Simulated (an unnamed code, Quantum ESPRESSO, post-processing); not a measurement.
# Mo(110), 4 layers, one monolayer of Li on longbridge sites against a metal electrode, part 3 of 5

Aim: potential against charge for Mo(110), 4 layers, one monolayer of Li on longbridge sites facing a metal electrode, and the capacitance that follows.

Quantum ESPRESSO 7.5; plane-wave DFT, PBE, GBRV ultrasoft pseudopotentials; geometry by the unnamed code with PAW datasets.

So far. Step 4 (Ground state: charge -0.0105 e): More iterations help only where the error still falls; otherwise the mixing, the start or the set-up has to change. Step 5 (SCF with pw.x): The run needed 98 iterations to bring the estimated error under 1e-08 Ry.

## 6. SCF with pw.x: charge 0.0105 e

Input file q3.in:

```
&control
  prefix = 'q3'
  outdir = './out'
  pseudo_dir = './pseudo'
  calculation = 'scf'
  tprnfor = .true.
/
&system
  ibrav = 0
  nat = 5
  ntyp = 2
  ecutwfc = 40
  ecutrho = 200
  occupations = 'smearing'
  smearing = 'mv'
  degauss = 0.02
  assume_isolated = 'esm'
  esm_bc = 'bc3'
  tot_charge = 0.0105
/
&electrons
  conv_thr = 1e-08
  mixing_beta = 0.4
  electron_maxstep = 120
  mixing_mode = 'local-TF'
  startingpot = 'file'
/
ATOMIC_SPECIES
  Mo  95.9500  mo_pbe_v1.uspp.F.UPF
  Li  6.9400  li_pbe_v1.4.uspp.F.UPF
CELL_PARAMETERS angstrom
  2.22738636070000 -1.57500000000000 0.00000000000000
  2.22738636070000 1.57500000000000 0.00000000000000
  0.00000000000000 0.00000000000000 24.68215908220000
ATOMIC_POSITIONS crystal
  Mo  0.000000000000 0.000000000000 -0.146833178139
  Mo  0.500000000000 0.500000000000 -0.056590409939
  Mo  -0.000000000000 0.000000000000 0.034278341812
  Mo  0.500000000000 0.500000000000 0.123414329815
  Li  0.000000000000 -0.000000000000 0.214120646568
K_POINTS automatic
  10 10 1 0 0 0
```

On the command line:

```
$ cp -r out/q2.save out/q3.save
$ OMP_NUM_THREADS=1 mpirun -n 4 pw.x -nk 4 -in q3.in > q3.out
```

Log:

```text
[banner, memory and clock lines left out]
Program PWSCF v.7.5 starts
[...]
Message from routine setup:
[...]
number of electrons       =        58.99
     number of Kohn-Sham states=           35
     kinetic-energy cutoff     =      40.0000  Ry
     charge density cutoff     =     200.0000  Ry
[...]
number of k points=    31  Marzari-Vanderbilt smearing, width (Ry)=  0.0200
[...]
Dense  grid:    55867 G-vectors     FFT dimensions: (  24,  24, 216)
[...]
The initial density is read from file :
[...]
negative rho (up, down):  2.990E-03 0.000E+00
     Starting wfcs are   57 randomized atomic wfcs
[...]
negative rho (up, down):  3.354E-03 0.000E+00
[...]
estimated scf accuracy    <       3.29722472 Ry
[...]
negative rho (up, down):  3.214E-03 0.000E+00
[...]
estimated scf accuracy    <       0.19759156 Ry
[...]
negative rho (up, down):  2.316E-03 0.000E+00
[...]
estimated scf accuracy    <       0.05565052 Ry
[...]
negative rho (up, down):  2.350E-03 0.000E+00
[...]
estimated scf accuracy    <       0.16426796 Ry
[...]
negative rho (up, down):  2.322E-03 0.000E+00
[...]
estimated scf accuracy    <       0.01492570 Ry
[...]
negative rho (up, down):  2.435E-03 0.000E+00
[...]
estimated scf accuracy    <       0.02879080 Ry
[...]
negative rho (up, down):  1.912E-03 0.000E+00
[...]
estimated scf accuracy    <       0.01971049 Ry
[...]
negative rho (up, down):  1.514E-03 0.000E+00
[...]
estimated scf accuracy    <       0.03092781 Ry
[...]
negative rho (up, down):  1.301E-03 0.000E+00
[...]
estimated scf accuracy    <       0.04345950 Ry
[...]
negative rho (up, down):  1.356E-03 0.000E+00
[...]
estimated scf accuracy    <       0.12305145 Ry
[...]
negative rho (up, down):  2.038E-03 0.000E+00
[...]
estimated scf accuracy    <       0.15131808 Ry
[...]
negative rho (up, down):  1.901E-03 0.000E+00
[...]
estimated scf accuracy    <       0.73365768 Ry
[...]
negative rho (up, down):  1.917E-03 0.000E+00
[...]
estimated scf accuracy    <       0.57865833 Ry
[...]
negative rho (up, down):  1.511E-03 0.000E+00
[...]
estimated scf accuracy    <       0.85464482 Ry
[...]
negative rho (up, down):  1.386E-03 0.000E+00
[...]
estimated scf accuracy    <       0.01583996 Ry
[...]
negative rho (up, down):  1.372E-03 0.000E+00
[...]
estimated scf accuracy    <       0.00716290 Ry
[...]
negative rho (up, down):  1.256E-03 0.000E+00
[...]
estimated scf accuracy    <       0.00683523 Ry
[...]
negative rho (up, down):  1.492E-03 0.000E+00
[...]
estimated scf accuracy    <       0.01159881 Ry
[...]
negative rho (up, down):  1.525E-03 0.000E+00
[...]
estimated scf accuracy    <       0.05261123 Ry
[...]
negative rho (up, down):  1.815E-03 0.000E+00
[...]
estimated scf accuracy    <       0.04194868 Ry
[...]
negative rho (up, down):  2.440E-03 0.000E+00
[...]
estimated scf accuracy    <       0.01949123 Ry
[...]
negative rho (up, down):  2.573E-03 0.000E+00
[...]
estimated scf accuracy    <       0.00150737 Ry
[...]
negative rho (up, down):  2.351E-03 0.000E+00
[...]
estimated scf accuracy    <       0.00146332 Ry
[...]
negative rho (up, down):  2.401E-03 0.000E+00
[...]
estimated scf accuracy    <       0.00034346 Ry
[...]
negative rho (up, down):  2.791E-03 0.000E+00
[...]
estimated scf accuracy    <       0.00005005 Ry
[...]
negative rho (up, down):  2.754E-03 0.000E+00
[...]
estimated scf accuracy    <       0.00004807 Ry
[...]
negative rho (up, down):  2.891E-03 0.000E+00
[...]
estimated scf accuracy    <       0.00000799 Ry
[...]
negative rho (up, down):  2.899E-03 0.000E+00
[...]
estimated scf accuracy    <       0.00001086 Ry
[...]
negative rho (up, down):  2.936E-03 0.000E+00
[...]
estimated scf accuracy    <       0.00000213 Ry
[...]
negative rho (up, down):  2.952E-03 0.000E+00
[...]
estimated scf accuracy    <       0.00000084 Ry
[...]
negative rho (up, down):  3.003E-03 0.000E+00
[...]
estimated scf accuracy    <       0.00000069 Ry
[...]
negative rho (up, down):  3.086E-03 0.000E+00
[...]
estimated scf accuracy    <       0.00000076 Ry
[...]
negative rho (up, down):  3.107E-03 0.000E+00
[...]
estimated scf accuracy    <       0.00000013 Ry
[...]
negative rho (up, down):  3.107E-03 0.000E+00
[...]
estimated scf accuracy    <       0.00000006 Ry
[...]
negative rho (up, down):  3.114E-03 0.000E+00
[...]
estimated scf accuracy    <       0.00000003 Ry
[...]
negative rho (up, down):  3.119E-03 0.000E+00
[...]
estimated scf accuracy    <       0.00000002 Ry
[...]
negative rho (up, down):  3.123E-03 0.000E+00
[...]
the Fermi energy is    -4.5348 ev
!    total energy              =    -571.68218185 Ry
     estimated scf accuracy    <          4.0E-09 Ry
     smearing contrib. (-TS)   =      -0.00145961 Ry
     internal energy E=F+TS    =    -571.68072224 Ry
[...]
one-electron contribution =  -71080.28694238 Ry
     hartree contribution      =   35520.33245518 Ry
     xc contribution           =     -80.66136627 Ry
     ewald contribution        =   35068.93513122 Ry
     convergence has been achieved in  37 iterations
     negative rho (up, down):  3.123E-03 0.000E+00
[...]
Total force =     0.027187     Total SCF correction =     0.000272
[...]
```

This step gave:

* Fermi energy: -4.535 eV
* vacuum line at the lower end of the cell, over the Fermi level: 4.684 eV
* slope of the potential above: 0.2710 eV/Å
* vacuum line at the upper end of the cell, over the Fermi level: 4.535 eV

The electrode's potential over the Fermi level goes from 3.241 to 4.535 eV, the far face's from 4.690 to 4.684 eV.

## 7. Ground state: charge 0.021 e

q4.in, as its differences from the input of step 6:

```diff
@@ -1,3 +1,3 @@
 &control
-  prefix = 'q3'
+  prefix = 'q4'
   outdir = './out'
@@ -18,3 +18,3 @@
   esm_bc = 'bc3'
-  tot_charge = 0.0105
+  tot_charge = 0.021
 /
```

On the command line:

```
$ cp -r out/q3.save out/q4.save
$ OMP_NUM_THREADS=1 mpirun -n 4 pw.x -nk 4 -in q4.in > q4.out
```

Log:

```text
[banner, memory and clock lines left out]
Program PWSCF v.7.5 starts
[...]
Message from routine setup:
[...]
number of electrons       =        58.98
     number of Kohn-Sham states=           35
     kinetic-energy cutoff     =      40.0000  Ry
     charge density cutoff     =     200.0000  Ry
[...]
number of k points=    31  Marzari-Vanderbilt smearing, width (Ry)=  0.0200
[...]
Dense  grid:    55867 G-vectors     FFT dimensions: (  24,  24, 216)
[...]
The initial density is read from file :
[...]
negative rho (up, down):  3.122E-03 0.000E+00
     Starting wfcs are   57 randomized atomic wfcs
[...]
negative rho (up, down):  3.438E-03 0.000E+00
[...]
estimated scf accuracy    <       3.26198198 Ry
[...]
negative rho (up, down):  3.325E-03 0.000E+00
[...]
estimated scf accuracy    <       0.19116703 Ry
[...]
negative rho (up, down):  2.529E-03 0.000E+00
[...]
estimated scf accuracy    <       0.05186672 Ry
[...]
negative rho (up, down):  2.408E-03 0.000E+00
[...]
estimated scf accuracy    <       0.11222006 Ry
[...]
negative rho (up, down):  2.258E-03 0.000E+00
[...]
estimated scf accuracy    <       0.01537259 Ry
[...]
negative rho (up, down):  2.202E-03 0.000E+00
[...]
estimated scf accuracy    <       0.02764612 Ry
[...]
negative rho (up, down):  1.986E-03 0.000E+00
[...]
estimated scf accuracy    <       0.00470015 Ry
[...]
negative rho (up, down):  1.920E-03 0.000E+00
[...]
estimated scf accuracy    <       0.01086825 Ry
[...]
negative rho (up, down):  1.930E-03 0.000E+00
[...]
estimated scf accuracy    <       0.00879762 Ry
[...]
negative rho (up, down):  1.879E-03 0.000E+00
[...]
estimated scf accuracy    <       0.00956211 Ry
[...]
negative rho (up, down):  1.940E-03 0.000E+00
[...]
estimated scf accuracy    <       0.00966889 Ry
[...]
negative rho (up, down):  2.174E-03 0.000E+00
[...]
estimated scf accuracy    <       0.00525089 Ry
[...]
negative rho (up, down):  2.221E-03 0.000E+00
[...]
estimated scf accuracy    <       0.00950470 Ry
[...]
negative rho (up, down):  2.413E-03 0.000E+00
[...]
estimated scf accuracy    <       0.00678197 Ry
[...]
negative rho (up, down):  2.632E-03 0.000E+00
[...]
estimated scf accuracy    <       0.00084348 Ry
[...]
negative rho (up, down):  2.585E-03 0.000E+00
[...]
estimated scf accuracy    <       0.00063041 Ry
[...]
negative rho (up, down):  2.958E-03 0.000E+00
[...]
estimated scf accuracy    <       0.00010163 Ry
[...]
negative rho (up, down):  3.071E-03 0.000E+00
[...]
estimated scf accuracy    <       0.00016772 Ry
[...]
negative rho (up, down):  2.950E-03 0.000E+00
[...]
estimated scf accuracy    <       0.00020972 Ry
[...]
negative rho (up, down):  3.097E-03 0.000E+00
[...]
estimated scf accuracy    <       0.00003954 Ry
[...]
negative rho (up, down):  3.137E-03 0.000E+00
[...]
estimated scf accuracy    <       0.00000386 Ry
[...]
negative rho (up, down):  3.161E-03 0.000E+00
[...]
estimated scf accuracy    <       0.00000173 Ry
[...]
negative rho (up, down):  3.174E-03 0.000E+00
[...]
estimated scf accuracy    <       0.00000501 Ry
[...]
negative rho (up, down):  3.212E-03 0.000E+00
[...]
estimated scf accuracy    <       0.00000054 Ry
[...]
negative rho (up, down):  3.215E-03 0.000E+00
[...]
estimated scf accuracy    <       0.00000046 Ry
[...]
negative rho (up, down):  3.220E-03 0.000E+00
[...]
estimated scf accuracy    <       0.00000017 Ry
[...]
negative rho (up, down):  3.218E-03 0.000E+00
[...]
estimated scf accuracy    <       0.00000006 Ry
[...]
negative rho (up, down):  3.217E-03 0.000E+00
[...]
estimated scf accuracy    <       0.00000001 Ry
[...]
negative rho (up, down):  3.224E-03 0.000E+00
[...]
the Fermi energy is    -5.8774 ev
!    total energy              =    -571.67812865 Ry
     estimated scf accuracy    <          6.8E-09 Ry
     smearing contrib. (-TS)   =      -0.00140024 Ry
     internal energy E=F+TS    =    -571.67672842 Ry
[...]
one-electron contribution =  -71074.46788045 Ry
     hartree contribution      =   35514.51486458 Ry
     xc contribution           =     -80.65884377 Ry
     ewald contribution        =   35068.93513122 Ry
     convergence has been achieved in  29 iterations
     negative rho (up, down):  3.224E-03 0.000E+00
[...]
Total force =     0.027326     Total SCF correction =     0.000594
[...]
```

Numbers from this step:

```
Fermi energy                                                   : -5.877 eV
vacuum line at the lower end of the cell, over the Fermi level : 4.682 eV
slope of the potential above                                   : 0.5418 eV/Å
vacuum line at the upper end of the cell, over the Fermi level : 5.877 eV
```

The electrode's potential over the Fermi level goes from 4.535 to 5.877 eV, the far face's from 4.684 to 4.682 eV.

## 8. Self-consistent run: charge 0.0421 e

q5.in, as its differences from the input of step 7:

```diff
@@ -1,3 +1,3 @@
 &control
-  prefix = 'q4'
+  prefix = 'q5'
   outdir = './out'
@@ -18,3 +18,3 @@
   esm_bc = 'bc3'
-  tot_charge = 0.021
+  tot_charge = 0.0421
 /
```

On the command line:

```
$ cp -r out/q4.save out/q5.save
$ OMP_NUM_THREADS=1 mpirun -n 4 pw.x -nk 4 -in q5.in > q5.out
```

Log:

```text
[banner, memory and clock lines left out]
Program PWSCF v.7.5 starts
[...]
Message from routine setup:
[...]
number of electrons       =        58.96
     number of Kohn-Sham states=           35
     kinetic-energy cutoff     =      40.0000  Ry
     charge density cutoff     =     200.0000  Ry
[...]
number of k points=    31  Marzari-Vanderbilt smearing, width (Ry)=  0.0200
[...]
Dense  grid:    55867 G-vectors     FFT dimensions: (  24,  24, 216)
[...]
The initial density is read from file :
[...]
negative rho (up, down):  3.223E-03 0.000E+00
     Starting wfcs are   57 randomized atomic wfcs
[...]
negative rho (up, down):  4.369E-03 0.000E+00
[...]
estimated scf accuracy    <      11.23351973 Ry
[...]
negative rho (up, down):  4.715E-03 0.000E+00
[...]
estimated scf accuracy    <       0.85156733 Ry
[...]
negative rho (up, down):  3.665E-03 0.000E+00
[...]
estimated scf accuracy    <       0.22639886 Ry
[...]
negative rho (up, down):  3.146E-03 0.000E+00
[...]
estimated scf accuracy    <       0.47205249 Ry
[...]
negative rho (up, down):  3.204E-03 0.000E+00
[...]
estimated scf accuracy    <       0.08939809 Ry
[...]
negative rho (up, down):  2.414E-03 0.000E+00
[...]
estimated scf accuracy    <       0.10355863 Ry
[...]
negative rho (up, down):  1.360E-03 0.000E+00
[...]
estimated scf accuracy    <       0.16101382 Ry
[...]
negative rho (up, down):  8.336E-04 0.000E+00
[...]
estimated scf accuracy    <       0.07337788 Ry
[...]
negative rho (up, down):  7.216E-04 0.000E+00
[...]
estimated scf accuracy    <       0.03221388 Ry
[...]
negative rho (up, down):  7.489E-04 0.000E+00
[...]
estimated scf accuracy    <       0.02172606 Ry
[...]
negative rho (up, down):  8.511E-04 0.000E+00
[...]
estimated scf accuracy    <       0.00601769 Ry
[...]
negative rho (up, down):  1.642E-03 0.000E+00
[...]
estimated scf accuracy    <       0.00857249 Ry
[...]
negative rho (up, down):  2.154E-03 0.000E+00
[...]
estimated scf accuracy    <       0.00354885 Ry
[...]
negative rho (up, down):  1.630E-03 0.000E+00
[...]
estimated scf accuracy    <       0.02374165 Ry
[...]
negative rho (up, down):  1.933E-03 0.000E+00
[...]
estimated scf accuracy    <       0.00181570 Ry
[...]
negative rho (up, down):  2.135E-03 0.000E+00
[...]
estimated scf accuracy    <       0.00466245 Ry
[...]
negative rho (up, down):  2.379E-03 0.000E+00
[...]
estimated scf accuracy    <       0.00207937 Ry
[...]
negative rho (up, down):  2.453E-03 0.000E+00
[...]
estimated scf accuracy    <       0.00166592 Ry
[...]
negative rho (up, down):  2.841E-03 0.000E+00
[...]
estimated scf accuracy    <       0.00035611 Ry
[...]
negative rho (up, down):  2.727E-03 0.000E+00
[...]
estimated scf accuracy    <       0.00020579 Ry
[...]
negative rho (up, down):  2.718E-03 0.000E+00
[...]
estimated scf accuracy    <       0.00004845 Ry
[...]
negative rho (up, down):  2.765E-03 0.000E+00
[...]
estimated scf accuracy    <       0.00009222 Ry
[...]
negative rho (up, down):  2.764E-03 0.000E+00
[...]
estimated scf accuracy    <       0.00009337 Ry
[...]
negative rho (up, down):  2.794E-03 0.000E+00
[...]
estimated scf accuracy    <       0.00008919 Ry
[...]
negative rho (up, down):  2.891E-03 0.000E+00
[...]
estimated scf accuracy    <       0.00016010 Ry
[...]
negative rho (up, down):  3.125E-03 0.000E+00
[...]
estimated scf accuracy    <       0.00012588 Ry
[...]
negative rho (up, down):  3.233E-03 0.000E+00
[...]
estimated scf accuracy    <       0.00002823 Ry
[...]
negative rho (up, down):  3.271E-03 0.000E+00
[...]
estimated scf accuracy    <       0.00001659 Ry
[...]
negative rho (up, down):  3.338E-03 0.000E+00
[...]
estimated scf accuracy    <       0.00000191 Ry
[...]
negative rho (up, down):  3.305E-03 0.000E+00
[...]
estimated scf accuracy    <       0.00000127 Ry
[...]
negative rho (up, down):  3.340E-03 0.000E+00
[...]
estimated scf accuracy    <       0.00000134 Ry
[...]
negative rho (up, down):  3.341E-03 0.000E+00
[...]
estimated scf accuracy    <       0.00000164 Ry
[...]
negative rho (up, down):  3.334E-03 0.000E+00
[...]
estimated scf accuracy    <       0.00000155 Ry
[...]
negative rho (up, down):  3.332E-03 0.000E+00
[...]
estimated scf accuracy    <       0.00000215 Ry
[...]
negative rho (up, down):  3.325E-03 0.000E+00
[...]
estimated scf accuracy    <       0.00000206 Ry
[...]
negative rho (up, down):  3.325E-03 0.000E+00
[...]
estimated scf accuracy    <       0.00000146 Ry
[...]
negative rho (up, down):  3.328E-03 0.000E+00
[...]
estimated scf accuracy    <       0.00000140 Ry
[...]
negative rho (up, down):  3.360E-03 0.000E+00
[...]
estimated scf accuracy    <       0.00000071 Ry
[...]
negative rho (up, down):  3.379E-03 0.000E+00
[...]
estimated scf accuracy    <       0.00000022 Ry
[...]
negative rho (up, down):  3.388E-03 0.000E+00
[...]
estimated scf accuracy    <       0.00000003 Ry
[...]
negative rho (up, down):  3.387E-03 0.000E+00
[...]
estimated scf accuracy    <       0.00000001 Ry
[...]
negative rho (up, down):  3.380E-03 0.000E+00
[...]
the Fermi energy is    -8.6948 ev
!    total energy              =    -571.66683158 Ry
     estimated scf accuracy    <          5.8E-09 Ry
     smearing contrib. (-TS)   =      -0.00126289 Ry
     internal energy E=F+TS    =    -571.66556869 Ry
[...]
one-electron contribution =  -71062.23989305 Ry
     hartree contribution      =   35502.29255261 Ry
     xc contribution           =     -80.65335947 Ry
     ewald contribution        =   35068.93513122 Ry
     convergence has been achieved in  42 iterations
     negative rho (up, down):  3.380E-03 0.000E+00
[...]
Total force =     0.027537     Total SCF correction =     0.000585
[...]
```

This step gave:

| Property | Result |
| --- | --- |
| Fermi energy | -8.695 eV |
| vacuum line at the lower end of the cell, over the Fermi level | 4.675 eV |
| slope of the potential above | 1.086 eV/Å |
| vacuum line at the upper end of the cell, over the Fermi level | 8.694 eV |

The electrode's potential over the Fermi level goes from 5.877 to 8.694 eV, the far face's from 4.682 to 4.675 eV.

Gauss's law asks for a slope of 180.95 q/A = 1.086 eV/Å in the gap; the run gives 1.086.

Each curve counts from the Fermi level of its own run.

The potential energy (potential at 0 e) oscillates, so the rows of the table below give means over windows of 2.28 Å about each position, cut where the curve ends. Its maxima inside the range that stand out by 2 % of the span (Å: eV): -2.5: -2.14, -0.2: -2.24, 1.9: -2.32, 4.5: 0.878. Its minima: -3.7: -34.2, -1.4: -34.7, 0.8: -34.5, 3.1: -34.0, 5.4: -3.11.

The runs together. The potential energy by z; means over each step:

| z (Å) | potential at 0 e (eV) | potential at 0.0105 e (eV) | potential at 0.021 e (eV) | potential at 0.0421 e (eV) |
| --- | --- | --- | --- | --- |
| -11.20 | 4.69 | 4.68 | 4.68 | 4.68 |
| -8.92 | 4.69 | 4.68 | 4.68 | 4.67 |
| -6.64 | 4.54 | 4.54 | 4.54 | 4.53 |
| -4.36 | -12.0 | -12.0 | -12.0 | -12.0 |
| -2.08 | -16.3 | -16.3 | -16.3 | -16.3 |
| 0.20 | -16.2 | -16.2 | -16.2 | -16.2 |
| 2.48 | -16.1 | -16.1 | -16.1 | -16.1 |
| 4.76 | -2.17 | -2.17 | -2.18 | -2.20 |
| 7.04 | 2.13 | 2.15 | 2.19 | 2.32 |
| 9.32 | 3.22 | 3.70 | 4.23 | 5.41 |
| 11.60 | 3.24 | 4.26 | 5.34 | 7.61 |

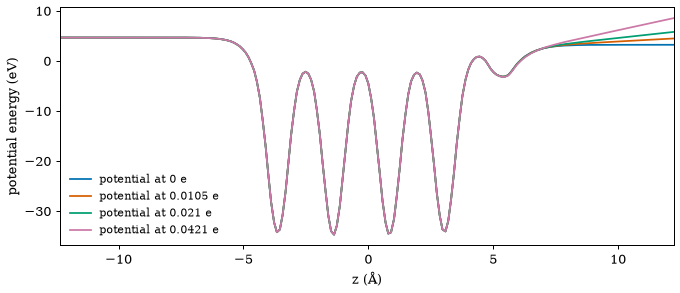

Potential energy, plotted against z.

## 9. Potential against charge, and the capacitance

This step gave:

* mean capacitance (straight-line fit): 1.758 μF/cm²
* effective gap ε₀/C: 5.036 Å

Electrode's potential less the Fermi level against charge of the slab:

| charge of the slab (1e13 e/cm²) | electrode's potential less the Fermi level (eV) |
| --- | --- |
| 0.00 | 3.24 |
| 1.50 | 4.53 |
| 2.99 | 5.88 |
| 6.00 | 8.69 |

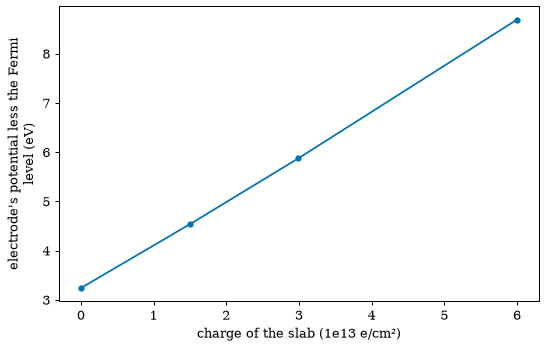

Electrode's potential less the Fermi level, plotted against charge of the slab.

The differential capacitance by charge of the slab:

| charge of the slab (1e13 e/cm²) | differential capacitance (μF/cm²) |
| --- | --- |
| 0.75 | 1.85 |
| 2.24 | 1.79 |
| 4.50 | 1.71 |

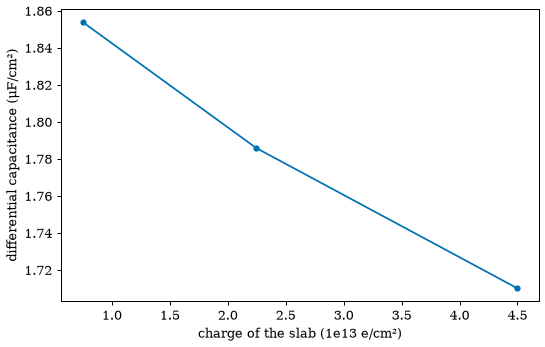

Differential capacitance against charge of the slab.

(Continued in part 4 of 5.)

[Logs are printed without paths, hosts, clocks, repeated set-up lines and the standing remarks that a program may print on its own settings, such as how far it seeks lower states.]

[Hosts, paths, dates, database ids (printed as entryN), source tags and the programs' standing remarks are cut or masked in the printed files.]

[Maps of the electrostatic potential energy from the unnamed code leave out the sawtooth potential of an applied field or a dipole correction, so their vacuum need not be flat; planar profiles and work functions include it.]
